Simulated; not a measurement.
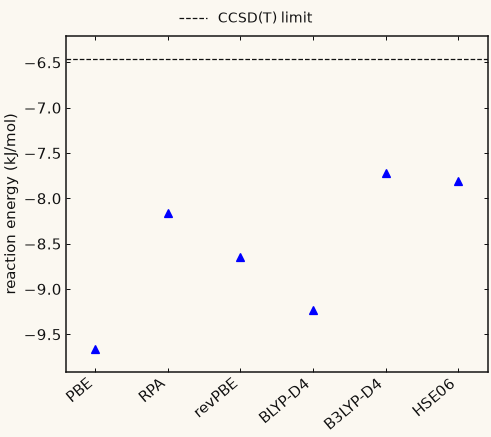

Electronic reaction energy of B₂SiH₆O (BO[SiH2]B) + CH₄O (CO) → CH₇BOSi (B[SiH2]OC) + BH₃O (BO) (SMILES in brackets) at several levels (functionals in def2-TZVPP unless a basis is named), isolated molecules at PBE0-D4 triple-zeta geometries, minima by their frequencies, no zero-point or thermal terms. The line is frozen-core CCSD(T) at the basis limit (MP2 extrapolated from triple and quadruple zeta, plus CCSD(T) less MP2 in a smaller set). RPA holds a correlation term that converges slowly with the basis, so part of the distance to the limit is basis error. No dispersion term is added to PBE, revPBE and HSE06.

### What range do the values span, the line included?

From −9.7 kJ/mol (PBE) to −6.5 kJ/mol (CCSD(T) limit).

### Give the values.

| level | kJ/mol | less CCSD(T) limit |
| --- | --- | --- |
| PBE | −9.7 | −3.2 |
| RPA | −8.2 | −1.7 |
| revPBE | −8.6 | −2.2 |
| BLYP-D4 | −9.2 | −2.8 |
| B3LYP-D4 | −7.7 | −1.3 |
| HSE06 | −7.8 | −1.4 |
| CCSD(T) limit | −6.5 | 0.0 |

Caveats: one conformer of each flexible molecule.
